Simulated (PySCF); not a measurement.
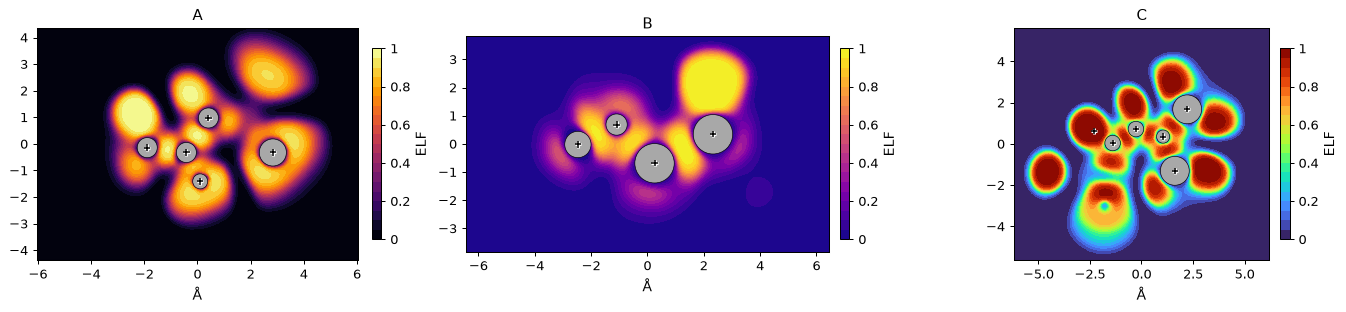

The ELF of 3 systems, each on a plane through atoms (crosses mark nuclei in the plane; grey discs cover the cores).

Level of theory: PySCF 2.14.0, PBE0/pcSseg-1, SCF density, gas phase, non-relativistic.

System 1: C5H9Cl3OSi (SMILES C[C@H](C(=O)C[SiH3])C(Cl)(Cl)Cl), the plane of atoms C2, C3 and C5. Geometry: GFN2-xTB.

| atom | x (Å) | y (Å) | z (Å) |
| --- | --- | --- | --- |
| C | -1.2392 | -0.9319 | 0.7661 |
| C | -1.0113 | 0.1406 | -0.3009 |
| C | 0.3906 | 0.7480 | -0.1025 |
| O | 0.5881 | 1.6483 | 0.6734 |
| C | 1.4807 | 0.1033 | -0.8733 |
| Si | 2.6029 | -0.9067 | 0.3192 |
| C | -2.0836 | 1.2230 | -0.2482 |
| Cl | -2.2613 | 1.9486 | 1.3502 |
| Cl | -1.6885 | 2.5069 | -1.4224 |
| Cl | -3.6602 | 0.5315 | -0.7225 |
| H | -0.5392 | -1.7494 | 0.6188 |
| H | -1.0889 | -0.5144 | 1.7583 |
| H | -2.2524 | -1.3201 | 0.6961 |
| H | -1.0757 | -0.3131 | -1.2944 |
| H | 2.1122 | 0.8870 | -1.2892 |
| H | 1.1091 | -0.5166 | -1.6844 |
| H | 1.8983 | -2.1387 | 0.6855 |
| H | 2.8952 | -0.0994 | 1.4953 |
| H | 3.8135 | -1.2379 | -0.4325 |

System 2: C3H14BNSi2, the plane of atoms B2, C3 and Si4. Geometry: GFN2-xTB.

```xyz
21

C     3.6494    0.5363   -0.1870
B     2.7644   -0.5052    0.5981
C     1.3949   -0.9633    0.0470
Si    0.0766    0.2758    0.6990
Si   -1.9859   -0.3688   -0.1318
C    -2.9349    1.0692   -0.9315
N    -2.9547   -0.8162    1.2281
H     3.9018    1.3903    0.4406
H     3.1853    0.9166   -1.0944
H     4.6014    0.0867   -0.4706
H     3.1390   -0.8974    1.6410
H     1.3240   -0.9419   -1.0404
H     1.0876   -1.9554    0.3777
H     0.4685    1.6322    0.2747
H     0.1539    0.3082    2.1702
H    -1.9168   -1.4370   -1.1636
H    -3.1666    1.8335   -0.1962
H    -2.3509    1.5354   -1.7186
H    -3.8727    0.7423   -1.3711
H    -3.9524   -0.9054    1.1164
H    -2.6208   -1.5190    1.8668
```

System 3: C4H10N2OSi3, the plane of atoms Si9, N8 and Si10. Geometry: GFN2-xTB.

```yaml
atoms:
  - { symbol: N, position_ang: [3.0116, 2.2288, 1.0462] }
  - { symbol: C, position_ang: [2.6034, 1.2387, 0.6372] }
  - { symbol: Si, position_ang: [1.9202, -0.3595, -0.0687] }
  - { symbol: C, position_ang: [3.3950, -0.9847, -1.1361] }
  - { symbol: O, position_ang: [3.8821, -2.0807, -1.0362] }
  - { symbol: C, position_ang: [0.5608, -0.0303, -1.2996] }
  - { symbol: C, position_ang: [-0.7702, 0.0848, -1.1654] }
  - { symbol: N, position_ang: [-1.5676, 0.0845, -0.0511] }
  - { symbol: Si, position_ang: [-1.0098, 0.4919, 1.5618] }
  - { symbol: Si, position_ang: [-3.2824, -0.2119, -0.3317] }
  - { symbol: H, position_ang: [1.7191, -1.2839, 1.0459] }
  - { symbol: H, position_ang: [3.7984, -0.2844, -1.9016] }
  - { symbol: H, position_ang: [0.9023, 0.0097, -2.3294] }
  - { symbol: H, position_ang: [-1.3442, 0.1787, -2.0840] }
  - { symbol: H, position_ang: [-0.6267, -0.7350, 2.2611] }
  - { symbol: H, position_ang: [-2.1626, 1.1047, 2.2196] }
  - { symbol: H, position_ang: [0.0768, 1.4509, 1.4292] }
  - { symbol: H, position_ang: [-3.9256, 1.0559, -0.6831] }
  - { symbol: H, position_ang: [-3.8045, -0.7775, 0.9049] }
  - { symbol: H, position_ang: [-3.3812, -1.1699, -1.4316] }
```

Which map belongs to which system?

Panel A is system 1, C5H9Cl3OSi: the plane holds C, O and Cl. C–O (1.20 Å): the ELF peaks at about 0.85 between the atoms: a short, multiple covalent bond. Panel B is system 2, C3H14BNSi2: the plane holds B, C and Si. C–B (1.55 Å): the ELF peaks at about 0.95 between the atoms: localised, covalent bonding. Panel C is system 3, C4H10N2OSi3: the plane holds C, N, Si and H. C–C (1.34 Å): the ELF peaks at about 0.95 between the atoms: a short, multiple covalent bond.

Time and hardware: 3 timed runs behind this (PBE0/pcSseg-1 NMR shielding; inputs of 19 to 21 atoms) took 2.3 to 3.6 min of wall time each, on one thread of Intel Xeon at 2.5 GHz. The hosts were shared with other jobs.
